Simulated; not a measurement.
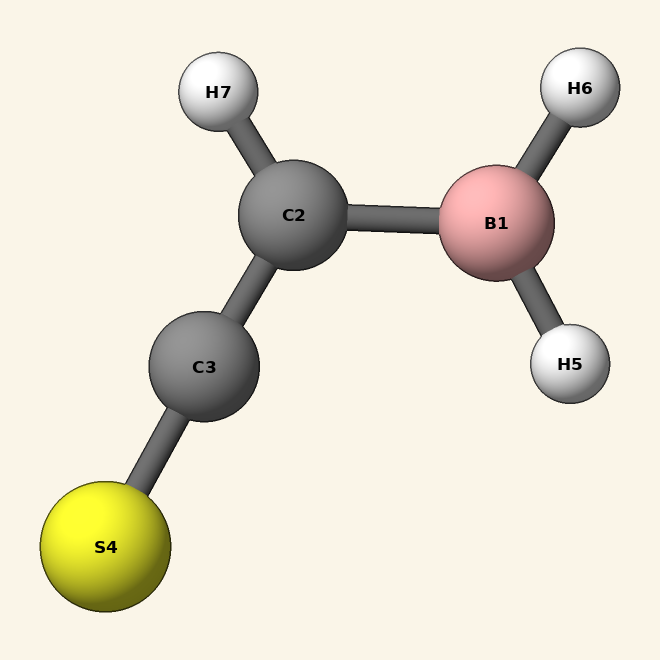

The questions are on Mulliken charges. Computed geometry: PBE0-D4/def2-TZVP optimisation. No frequency run is at hand to confirm it as a minimum. Method: RKS PBE0-D4/def2-TZVP.

Question: Which atom carries the highest charge (most positive or least negative)?

Answer: H7 (0.16 e).

Question: And the lowest?

Answer: C2 (−0.22 e).

List the Mulliken charges.

```csv
atom,value (e)
B1,−0.05
C2,−0.22
C3,0.13
S4,−0.05
H5,0.01
H6,0.01
H7,0.16
```

Mulliken values depend strongly on the basis set and can even reverse the polarity of a bond.

The PBE0-D4/def2-TZVP run behind this (7 atoms in its input) took 13 s of wall time on 2 threads of Arm Neoverse V2. The host was shared with other jobs. The program was a development build.
